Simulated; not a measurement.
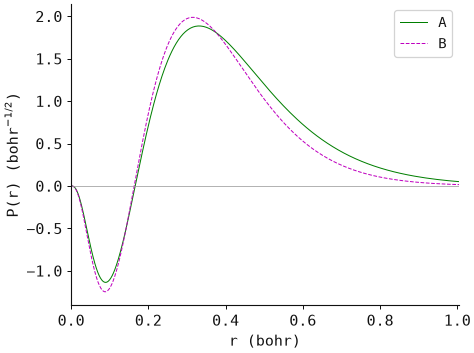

Two charge states of uranium were computed: U²⁵⁺ in [Kr] 4d10 4f14 5s2 5p5 (5p1/2: 2, 5p3/2: 3); U⁴³⁺ in [Kr] 4d10 4f3 (4f5/2: 3). Computed with the in-house radial solver: Dirac Kohn-Sham, LB94 model potential, spin-unpolarised, spherical densities, finite nucleus.

The plot shows P(r) = r R(r) of the 4d5/2 orbital in both runs (large components where relativistic).

Assign A and B.

A is U²⁵⁺ in [Kr] 4d10 4f14 5s2 5p5 (5p1/2: 2, 5p3/2: 3) (⟨r⟩ = 0.358 bohr, eigenvalue −1330 eV); B is U⁴³⁺ in [Kr] 4d10 4f3 (4f5/2: 3) (⟨r⟩ = 0.329 bohr, eigenvalue −2357 eV). Fewer electrons screen less, so the orbital shrinks.

Cost: of two timed runs behind this, the shorter needed 0.25 s of wall time and the longer 0.31 s, on one thread (processor not recorded).
